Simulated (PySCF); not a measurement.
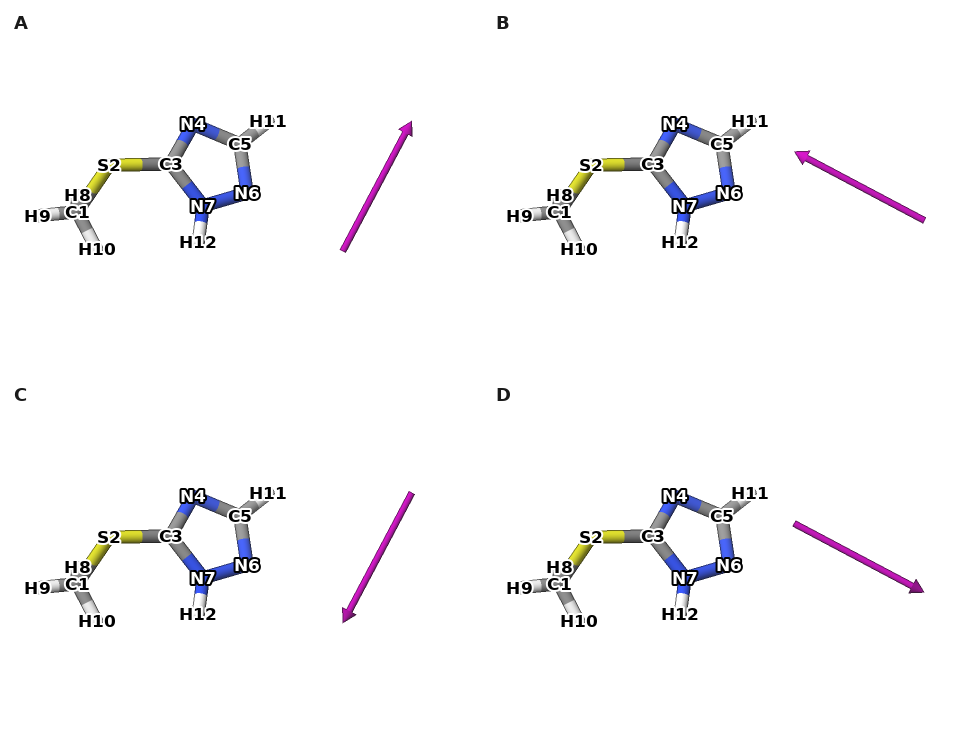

The same molecule four times, each with an arrow. Geometry: an image of a reaction path computed with GFN2-xTB, not a minimum. Method: PBE0/pcSseg-1, gas phase (PySCF 2.14.0).

**Which arrow points along the dipole moment, from the negative to the positive end?**

C. The dipole moment is 3.32 D; it points from the side of H11 to the side of H9, H10 (the outermost atoms at the two ends).

The PBE0/pcSseg-1 NMR shielding run behind this (12 atoms in its input) needed 48 s of wall time on one thread (processor not recorded).
